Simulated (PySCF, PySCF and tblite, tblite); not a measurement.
# B₂H₇NOSi: a path driven as rotation about a bond, and NMR exchange, part 2 of 2

PySCF and tblite. Atoms count from 0. The steps go on from the part before.

## 10. Shieldings, end: B3LYP/pcSseg-1 in acetone

Job settings and geometry (Å):

```
{"job": {"kind": "nmr", "xc": "B3LYP", "basis": "pcSseg-1", "solvent": "acetone", "pop": false}, "charge": 0, "multiplicity": 1}
B      1.631191     0.491859    -0.949117
N      1.455048     0.457919     0.440382
B      0.292828     0.107338     1.209243
O     -0.854330    -0.254139     0.664725
Si    -1.908741    -0.593471    -0.504908
H      2.675367     0.804842    -1.381287
H      0.740654     0.208778    -1.652566
H      2.255695     0.713386     1.000533
H      0.368014     0.143116     2.387385
H     -2.121893     0.600425    -1.324483
H     -3.122873    -0.961100     0.227130
H     -1.405915    -1.715203    -1.299321
```

The log of the run:

```text
coarse grid: 10288 points
cycle   1  E = -473.3746638566  dE =  4.242e-01  |g| = 8.012e-01  |ddm| = 2.938e+00
cycle   2  E = -473.1659837913  dE =  2.087e-01  |g| = 1.322e+00  |ddm| = 1.535e+00
cycle   3  E = -473.4867603562  dE = -3.208e-01  |g| = 1.059e-01  |ddm| = 1.109e+00
cycle   4  E = -473.4884762630  dE = -1.716e-03  |g| = 5.854e-02  |ddm| = 1.054e-01
cycle   5  E = -473.4891391868  dE = -6.629e-04  |g| = 1.488e-02  |ddm| = 3.785e-02
cycle   6  E = -473.4891891700  dE = -4.998e-05  |g| = 1.954e-03  |ddm| = 1.093e-02
cycle   7  E = -473.4891901340  dE = -9.640e-07  |g| = 4.087e-04  |ddm| = 1.829e-03
final grid: 94152 points
cycle   8  E = -473.5287154437  dE = -2.850e-05  |g| = 5.728e-03  |ddm| = 1.678e-02
cycle   9  E = -473.5287062786  dE =  9.165e-06  |g| = 8.922e-03  |ddm| = 8.101e-03
cycle  10  E = -473.5287219363  dE = -1.566e-05  |g| = 6.897e-04  |ddm| = 4.922e-03
cycle  11  E = -473.5287220368  dE = -1.005e-07  |g| = 2.042e-04  |ddm| = 6.795e-04
cycle  12  E = -473.5287220433  dE = -6.524e-09  |g| = 7.749e-05  |ddm| = 1.491e-04
cycle  13  E = -473.5287220443  dE = -1.040e-09  |g| = 1.759e-05  |ddm| = 6.007e-05
cycle  14  E = -473.5287220444  dE = -7.060e-11  |g| = 3.626e-06  |ddm| = 1.740e-05
converged SCF energy = -473.5287220444

GIAO shielding tensors (ppm)
atom      isotropic    diamagn.    paramagn.     s11        s22        s33       span
  0 B       54.525     196.862    -142.337     17.106     22.835    123.633    106.527
  1 N       85.307     321.633    -236.326    -85.828    119.187    222.562    308.390
  2 B       71.538     196.137    -124.599     55.602     62.494     96.518     40.916
  3 O      227.858     395.121    -167.263    140.697    156.306    386.572    245.874
  4 Si     388.332     878.976    -490.644    351.531    366.755    446.711     95.180
  5 H       26.840      30.459      -3.619     25.670     27.094     27.756      2.086
  6 H       26.645      33.925      -7.281     24.141     26.611     29.183      5.042
  7 H       24.808      29.640      -4.832     21.816     25.278     27.330      5.514
  8 H       27.419      30.441      -3.022     24.290     27.691     30.276      5.985
  9 H       26.687      29.970      -3.283     23.691     25.288     31.082      7.391
 10 H       26.689      28.599      -1.909     23.121     25.418     31.530      8.408
 11 H       26.687      29.974      -3.286     23.690     25.292     31.080      7.389
```

It took 8.6 s on 1 thread of INTEL XEON PLATINUM 8581C at 2.30GHz, shared host; peak memory 0.66 GiB.

This run: HOMO -8.24 eV, LUMO -0.96 eV; dipole 0.51 D.

## 11. The path in numbers

Job settings and geometry (Å):

```
{"job": {"smiles": "BNBO[SiH3]", "charge": 0, "mult": 1, "motion": "rotation", "what": "aminoborane", "atoms": [2, 1], "drives": [{"terms": [["t", [3, 2, 1, 0], 0.25], ["t", [3, 2, 1, 7], 0.25], ["t", [8, 2, 1, 0], 0.25], ["t", [8, 2, 1, 7], 0.25]], "by": 180, "n": 12}], "flip": [2, 1], "study": "path", "level": {"kind": "nmr", "xc": "B3LYP", "basis": "pcSseg-1", "solvent": "acetone"}, "fields": [100, 360, 600], "first": 1, "seed": 928, "refine": {"xc": "PBE0", "basis": "def2-SVP"}, "kind": "path"}, "charge": 0, "multiplicity": 1}
B      2.468155     0.702185    -0.380777
N      1.100027     0.413248    -0.304839
B      0.433402    -0.589824     0.464898
O     -0.887753    -0.722630     0.407764
Si    -2.367409    -0.346135    -0.102308
H      2.833861     1.569725    -1.078464
H      3.213361     0.066693     0.257012
H      0.477478     0.980160    -0.867037
H      1.052685    -1.307577     1.156083
H     -2.365056     0.770964    -1.057760
H     -3.096667     0.024110     1.108500
H     -2.860887    -1.561605    -0.745847
```

The log of the run:

```text
stationary points (kcal/mol above the start)
  n  kind          group   xTB      DFT    lowest mode
  0  minimum      Cs       0.00     0.00      45.1
  1  saddle       C1       8.96    11.32    -257.2
  2  minimum      Cs       0.71     0.22      63.2

GFN2-xTB energies: T/K, barrier G, reaction G (kcal/mol), k forward, k back (1/s)
 150.00     8.17     0.77        7.8        102
 200.00     8.22     0.78    8.6e+03   6.15e+04
 250.00     8.29     0.79   5.94e+05   2.92e+06
 298.15     8.35     0.80   9.34e+06   3.58e+07
 350.00     8.43     0.80   7.89e+07   2.49e+08
 400.00     8.52     0.80    3.7e+08   1.01e+09
 500.00     8.70     0.78   3.28e+09   7.24e+09

B3LYP/pcSseg-1 + D3(BJ), IEF-PCM acetone energies: T/K, barrier G, reaction G (kcal/mol), k forward, k back (1/s)
 150.00    10.53     0.28    0.00284    0.00723
 200.00    10.58     0.29       22.7       47.4
 250.00    10.65     0.30   5.13e+03   9.43e+03
 298.15    10.72     0.31   1.74e+05   2.92e+05
 350.00    10.79     0.31   2.65e+06   4.14e+06
 400.00    10.88     0.31    1.9e+07    2.8e+07
 500.00    11.06     0.30   3.05e+08   4.11e+08
```

Barriers by level (kcal/mol; entropies in cal/(mol K)). Zero-point and thermal terms come from xTB in every row. ΔG‡ leaves symmetry out; the rate counts equivalent paths (a factor of 2); effective ΔG‡, where given, is the barrier that would give that rate by Eyring's equation alone:

| level | ΔE‡ | with zero-point | ΔH‡ | ΔS‡ | ΔG‡ (298 K) | ΔE of reaction | k at 298 K (1/s) | effective ΔG‡ |
| --- | --- | --- | --- | --- | --- | --- | --- | --- |
| GFN2-xTB | 8.96 | 8.08 | 7.77 | -2.0 | 8.35 | 0.71 | 9.3e+06 | 7.94 |
| B3LYP/pcSseg-1 + D3(BJ), IEF-PCM acetone | 11.32 | 10.44 | 10.13 | -2.0 | 10.72 | 0.22 | 1.7e+05 | 10.30 |

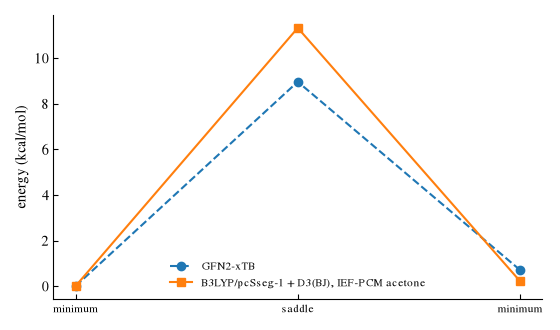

The xTB stationary points, at both levels.

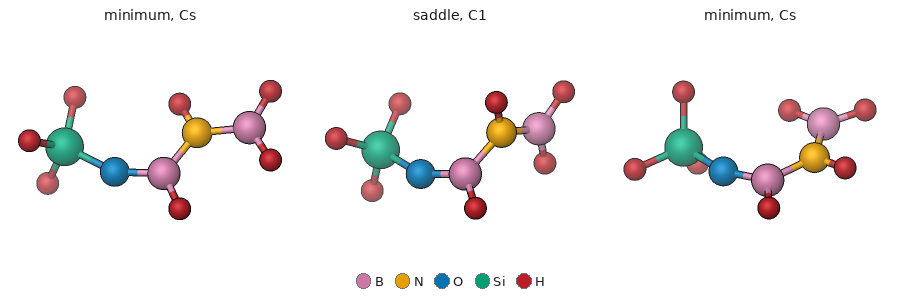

The stationary points in order.

Sites that the driver pairs across this motion, and where their lines would merge (no couplings; faster rotations or exchange between molecules can average them sooner):

| nucleus | sites: shielding (ppm) | proton frequency (MHz) | spread (Hz) | coalescence (K) | lines at 298 K |
| --- | --- | --- | --- | --- | --- |
| ¹¹B | B0: 51.3; B0 (end): 54.5 | 600 | 614 | 228 | – |
| ¹⁷O | O3: 220.7; O3 (end): 227.9 | 600 | 584 | 228 | – |
| ¹¹B | B2: 68.5; B2 (end): 71.5 | 600 | 580 | 228 | – |
| ²⁹Si | Si4: 391.1; Si4 (end): 388.3 | 600 | 324 | 222 | – |
| ¹H | H7: 24.96; H7 (end): 24.81 | 600 | 91 | 211 | – |
| ¹H | H6: 26.79; H6 (end): 26.64 | 600 | 87 | 210 | – |
| ¹H | H5: 26.71; H5 (end): 26.84 | 600 | 78 | 209 | – |
| ¹⁵N | N1: 84.3; N1 (end): 85.3 | 600 | 60 | 207 | – |

Rows that set an atom against itself at the end compare its shielding in the two forms.

Lines of quadrupolar nuclei are broad, so their coalescence could hardly be seen.

## 12. Outcome

What follows sums up all 2 parts.

| quantity | value |
| --- | --- |
| barrier (B3LYP/pcSseg-1 + D3(BJ), IEF-PCM acetone) | ΔE‡ 11.3, ΔG‡(298 K) 10.7 kcal/mol |
| barrier (GFN2-xTB) | ΔE‡ 9.0 kcal/mol |
| rate at 298 K | 1.7e+05 s⁻¹ |
| end of the path | 0.2 kcal/mol from the start |
| stages that failed or stayed incomplete | 1 |

DFT puts the top 11.3 kcal/mol above the start (xTB: 9.0); the rate from the DFT barrier is 1.7e+05 s⁻¹ at 298 K. An error of 1.4 kcal/mol changes that rate tenfold. The DFT refinement failed, so xTB geometries stand.

Hardware for the timed runs behind this: one thread of Intel Xeon Platinum 8581C. The machines were shared with other jobs.
